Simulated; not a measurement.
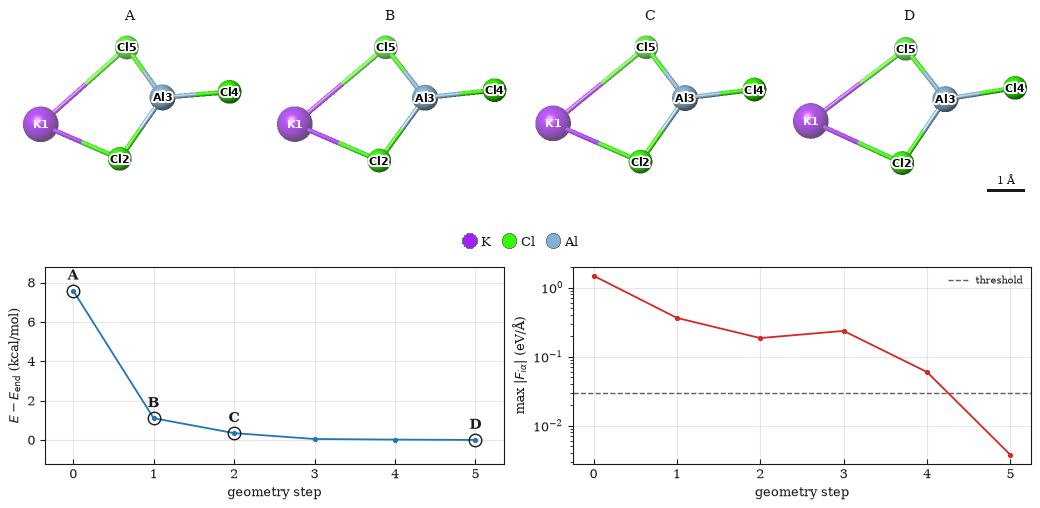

Frames of a relaxation of KAlCl₃ (charge +1) (coarse preliminary run), marked on the history of the run. Style: ball-and-stick. Shown at a tilt.

The calculation used an electronic-structure code, RKS PBE-D4/def2-SVP.

The input:
```yaml
crystal:
  periodic: [false, false, false]
  atoms:
    - {symbol: K, position_ang: [-0.495900, -0.307100, -2.741900]}
    - {symbol: Cl, position_ang: [-1.531400, -0.571000, -0.194800]}
    - {symbol: Al, position_ang: [0.156100, 0.101700, 0.766700]}
    - {symbol: Cl, position_ang: [0.243600, 0.244700, 2.754100]}
    - {symbol: Cl, position_ang: [1.627600, 0.531600, -0.584100]}
basis:
  gaussian: {orbitals: def2-SVP}
total_charge: 1
hamiltonian: {xc: pbe, dispersion: d4}
relax: {f_tol: 0.03, max_steps: 250}
```

Command:
```bash
dft run in.yaml --threads 4 --pin off --events-out ev --progress --plain --max-ram 9574MiB
```

Q: What happens along the run?

A: The energy falls by 7.59 kcal/mol in 5 geometry steps. The largest force component goes from 1.5 to 0.0038 eV/Å. The largest move after the best rigid fit is that of K1, 0.34 Å. Largest moves by element: K 0.34 Å, Cl 0.19 Å, Al 0.11 Å. Some distances before and after: K1–Cl2 2.762 → 3.254 Å, K1–Cl5 3.141 → 3.252 Å, Al3–Cl5 2.043 → 2.123 Å, Cl2–Al3 2.055 → 2.123 Å. Bond angles that change, for instance: K1–Cl5–Al3 84.9° → 92.9°, Cl2–K1–Cl5 69.2° → 64.5°, Cl2–Al3–Cl4 121.7° → 125.1°. From step 0 to 1: K1 moves most (0.18 Å), energy −6.48 kcal/mol. From step 1 to 2: K1 moves most (0.06 Å), energy −0.76 kcal/mol. From step 2 to 5: K1 moves most (0.12 Å), energy −0.35 kcal/mol.

| step | E − E(0), kcal/mol | largest force component, eV/Å |
| --- | --- | --- |
| 0 | 0.00 | 1.4856 |
| 1 | -6.48 | 0.3640 |
| 2 | -7.24 | 0.1858 |
| 3 | -7.54 | 0.2359 |
| 4 | -7.57 | 0.0599 |
| 5 | -7.59 | 0.0038 |

Run time: a run of the calculation behind this (5 atoms in its input) took 9 s (wall time) on 4 threads of Arm Neoverse V1. The host was shared, so the time is rough. The program was a development build.
